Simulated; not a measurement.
# KCl: frequency calculation

KCl, computed with HF/6-31G*, RHF.

The geometry was optimised with HF/6-31G*. Figures and captions count atoms from 1; the log counts them from 0 in places.

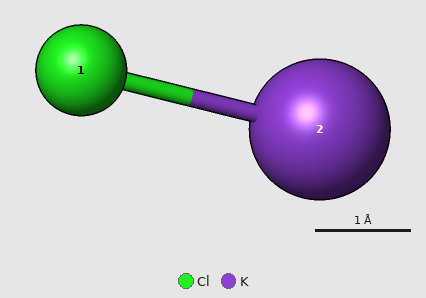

*The structure as given in the input (ball-and-stick view, seen at a tilt; atoms are numbered from 1 in the order of the input). Sticks mark near contacts.*

Bond lengths as drawn: Cl–K 2.74 Å.

The input:
```yaml
crystal:
  periodic: [false, false, false]
  atoms:
    - symbol: Cl
      position_ang: [1.167692, -0.414484, 0.588419]
    - symbol: K
      position_ang: [-1.167692, 0.414484, -0.588419]
basis:
  gaussian:
    orbitals: "6-31G*"
hamiltonian:
  xc: hf
phonons:
  temperatures: {t_min: 298.15, t_max: 298.15, t_step: 1}
```

Hardware: 1 thread of Arm Neoverse V1, 24 GiB of memory available, shared host.

Run as:
```bash
dft run job.yaml --threads 1 --pin off --max-ram 3480MiB --events-out events.jsonl --progress --plain --runs-dir runs
```

Log:
```
Functional definition: HF
  name "HF"
  exchange = exact_x
  correlation = 0
585 factors; integrals over basis functions are off by at most 2.8e-4 eV
mean field evaluation 1: about -28807.2559 eV, gradient 1.8e1 eV
mean field evaluation 2: about -28807.2718 eV, gradient 1.8e1 eV
mean field evaluation 4: about -28808.3392 eV, gradient 5.3e-1 eV
mean field evaluation 8: about -28808.3472 eV, gradient 1.0e-3 eV
mean field -28808.34719269 eV, -1058.6872323323 hartree, gradient 1.3e-5 eV, S^2 0.000000; 0 other end points of the search recorded, 0 dependent functions left out
the calculation of the forces begins
reference -28808.34719269 eV, -1058.6872323323 hartree; 18, 18 occupied and 36, 36 virtual orbitals, 585 factors
these checks for a lower state are left out or cut short: stability, starts, cluster_reference, orbital_swaps, neighbouring_geometries, increment
585 factors; integrals over basis functions are off by at most 2.8e-4 eV
mean field evaluation 16: about -28808.3472 eV, gradient 1.9e-6 eV
mean field -28808.34719269 eV, -1058.6872323323 hartree, gradient 2.9e-7 eV, S^2 0.000000; 0 other end points of the search recorded, 0 dependent functions left out
the calculation of the forces begins
reference -28808.34719269 eV, -1058.6872323323 hartree; 18, 18 occupied and 36, 36 virtual orbitals, 585 factors
these checks for a lower state are left out or cut short: stability, starts, cluster_reference, orbital_swaps, neighbouring_geometries, increment
585 factors; integrals over basis functions are off by at most 2.8e-4 eV
mean field -28808.34719269 eV, -1058.6872323323 hartree, gradient 2.9e-7 eV, S^2 0.000000; 0 other end points of the search recorded, 0 dependent functions left out
the calculation of the forces begins
reference -28808.34719269 eV, -1058.6872323323 hartree; 18, 18 occupied and 36, 36 virtual orbitals, 585 factors
these checks for a lower state are left out or cut short: stability, starts, cluster_reference, orbital_swaps, neighbouring_geometries, increment
585 factors; integrals over basis functions are off by at most 2.8e-4 eV
mean field evaluation 32: about -28808.3472 eV, gradient 2.9e-7 eV
mean field -28808.34719269 eV, -1058.6872323323 hartree, gradient 2.9e-7 eV, S^2 0.000000; 0 other end points of the search recorded, 0 dependent functions left out
the calculation of the forces begins
reference -28808.34719269 eV, -1058.6872323323 hartree; 18, 18 occupied and 36, 36 virtual orbitals, 585 factors
these checks for a lower state are left out or cut short: stability, starts, cluster_reference, orbital_swaps, neighbouring_geometries, increment
585 factors; integrals over basis functions are off by at most 2.8e-4 eV
mean field -28808.34719269 eV, -1058.6872323323 hartree, gradient 2.9e-7 eV, S^2 0.000000; 0 other end points of the search recorded, 0 dependent functions left out
the calculation of the forces begins
reference -28808.34719269 eV, -1058.6872323323 hartree; 18, 18 occupied and 36, 36 virtual orbitals, 585 factors
these checks for a lower state are left out or cut short: stability, starts, cluster_reference, orbital_swaps, neighbouring_geometries, increment
585 factors; integrals over basis functions are off by at most 2.8e-4 eV
mean field -28808.34717781 eV, -1058.6872317856 hartree, gradient 1.7e-6 eV, S^2 0.000000; 0 other end points of the search recorded, 0 dependent functions left out
the calculation of the forces begins
reference -28808.34717781 eV, -1058.6872317856 hartree; 18, 18 occupied and 36, 36 virtual orbitals, 585 factors
these checks for a lower state are left out or cut short: stability, starts, cluster_reference, orbital_swaps, neighbouring_geometries, increment
585 factors; integrals over basis functions are off by at most 2.8e-4 eV
mean field -28808.34717707 eV, -1058.6872317584 hartree, gradient 1.8e-6 eV, S^2 0.000000; 0 other end points of the search recorded, 0 dependent functions left out
the calculation of the forces begins
reference -28808.34717707 eV, -1058.6872317584 hartree; 18, 18 occupied and 36, 36 virtual orbitals, 585 factors
these checks for a lower state are left out or cut short: stability, starts, cluster_reference, orbital_swaps, neighbouring_geometries, increment
585 factors; integrals over basis functions are off by at most 2.8e-4 eV
mean field -28808.34719269 eV, -1058.6872323323 hartree, gradient 2.9e-7 eV, S^2 0.000000; 0 other end points of the search recorded, 0 dependent functions left out
the calculation of the forces begins
reference -28808.34719269 eV, -1058.6872323323 hartree; 18, 18 occupied and 36, 36 virtual orbitals, 585 factors
these checks for a lower state are left out or cut short: stability, starts, cluster_reference, orbital_swaps, neighbouring_geometries, increment
585 factors; integrals over basis functions are off by at most 2.8e-4 eV
mean field evaluation 64: about -28808.3472 eV, gradient 3.7e-5 eV
mean field -28808.34719269 eV, -1058.6872323323 hartree, gradient 2.9e-7 eV, S^2 0.000000; 0 other end points of the search recorded, 0 dependent functions left out
the calculation of the forces begins
reference -28808.34719269 eV, -1058.6872323323 hartree; 18, 18 occupied and 36, 36 virtual orbitals, 585 factors
these checks for a lower state are left out or cut short: stability, starts, cluster_reference, orbital_swaps, neighbouring_geometries, increment
585 factors; integrals over basis functions are off by at most 2.8e-4 eV
mean field -28808.34719269 eV, -1058.6872323323 hartree, gradient 2.9e-7 eV, S^2 0.000000; 0 other end points of the search recorded, 0 dependent functions left out
the calculation of the forces begins
reference -28808.34719269 eV, -1058.6872323323 hartree; 18, 18 occupied and 36, 36 virtual orbitals, 585 factors
these checks for a lower state are left out or cut short: stability, starts, cluster_reference, orbital_swaps, neighbouring_geometries, increment
585 factors; integrals over basis functions are off by at most 2.8e-4 eV
mean field -28808.34719269 eV, -1058.6872323323 hartree, gradient 2.9e-7 eV, S^2 0.000000; 0 other end points of the search recorded, 0 dependent functions left out
the calculation of the forces begins
reference -28808.34719269 eV, -1058.6872323323 hartree; 18, 18 occupied and 36, 36 virtual orbitals, 585 factors
these checks for a lower state are left out or cut short: stability, starts, cluster_reference, orbital_swaps, neighbouring_geometries, increment
585 factors; integrals over basis functions are off by at most 2.8e-4 eV
mean field -28808.34717707 eV, -1058.6872317584 hartree, gradient 1.8e-6 eV, S^2 0.000000; 0 other end points of the search recorded, 0 dependent functions left out
the calculation of the forces begins
reference -28808.34717707 eV, -1058.6872317584 hartree; 18, 18 occupied and 36, 36 virtual orbitals, 585 factors
these checks for a lower state are left out or cut short: stability, starts, cluster_reference, orbital_swaps, neighbouring_geometries, increment
585 factors; integrals over basis functions are off by at most 2.8e-4 eV
mean field -28808.34717781 eV, -1058.6872317856 hartree, gradient 1.7e-6 eV, S^2 0.000000; 0 other end points of the search recorded, 0 dependent functions left out
the calculation of the forces begins
reference -28808.34717781 eV, -1058.6872317856 hartree; 18, 18 occupied and 36, 36 virtual orbitals, 585 factors
Total energy: -28808.34719269 eV, -1058.6872323323 hartree
Atom 0 at     1.167692    -0.414484     0.588419 Å, force     0.000110    -0.000039     0.000056 eV/Å
Atom 1 at    -1.167692     0.414484    -0.588419 Å, force    -0.000110     0.000039    -0.000056 eV/Å
Dipole moment:    -1.969220     0.698994    -0.992322 e Å
Vibrations: 267.14 cm⁻¹, zero-point energy 0.016561 eV
```

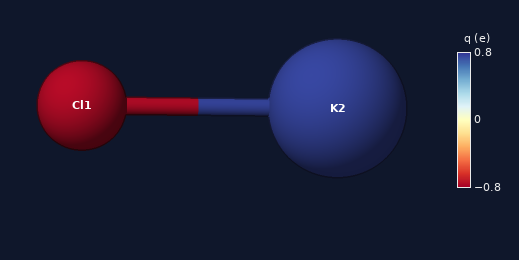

*Mulliken charges, as the colour of each atom (ball-and-stick view, seen on its broad side; atoms are numbered from 1 in the order of the input).*

By element: Cl −0.76 and K +0.76 e.

Summary:

| quantity | value |
| --- | --- |
| outcome | converged |
| total energy | −1058.687232 hartree |
| basis functions | 54 |
| largest force | 0.000 eV/Å |
| zero-point energy | 0.000609 hartree |
| dipole moment | 11.11 D |
| wavenumbers, lowest and highest | 267 cm⁻¹ |
| wall time | 10 s |
| peak memory | 0.092 GiB |
